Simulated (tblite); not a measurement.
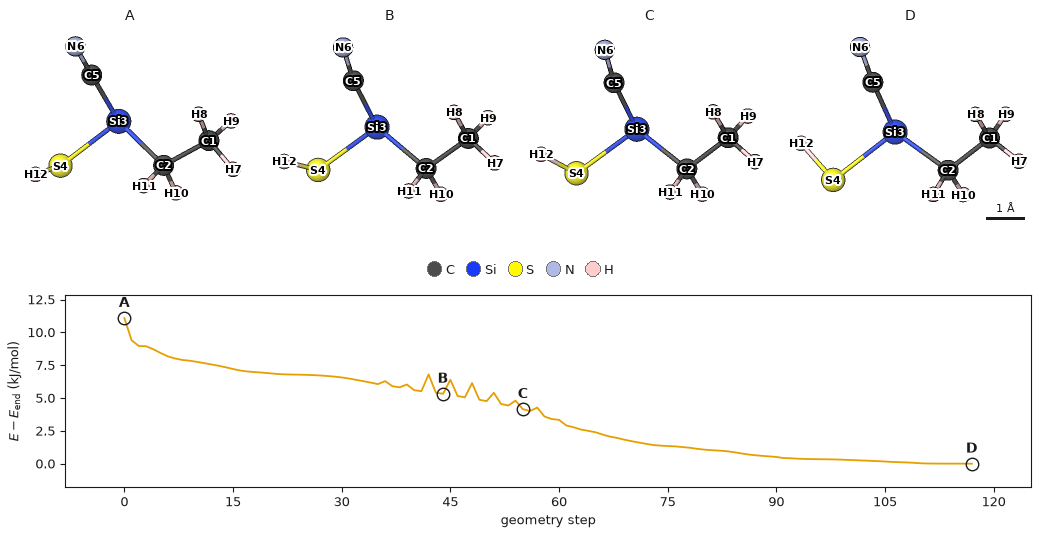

Frames of a relaxation of C3H6NSSi (multiplicity 2), marked on the history of the run. The picture is a ball-and-stick view, seen at a tilt.

Level of theory: GFN2-xTB geometry optimisation, gas phase in tblite. 

**What happens along the run?**

The atom that moves furthest after the best rigid fit is H12 (1.22 Å). Largest moves by element: H 1.22 Å, S 0.69 Å, Si 0.35 Å, C 0.22 Å, N 0.15 Å. Among the contacts that change: S4–H12 1.349 → 1.324 Å, Si3–C5 1.869 → 1.849 Å, C1–H7 1.104 → 1.088 Å, C2–Si3 1.885 → 1.897 Å. Bond angles that change, for instance: Si3–C5–N6 179.4° → 170.6°, C2–Si3–S4 107.5° → 110.3°, C1–C2–Si3 114.8° → 112.6°. Among other motions, groups turn about Si3–S4 by about 90°. The energy falls by 11.1 kJ/mol in 117 geometry steps. From step 0 to 44: H12 moves most (0.50 Å), energy −5.77 kJ/mol. From step 44 to 55: H12 moves most (0.22 Å), energy −1.17 kJ/mol. From step 55 to 117: H12 moves most (0.60 Å), energy −4.15 kJ/mol.

Time and hardware: the GFN2-xTB geometry optimisation behind this (12 atoms in its input) took 0.71 s on one thread of Arm Neoverse V1, with a peak memory of 0.18 GiB. The host was shared with other jobs, which can slow a run.
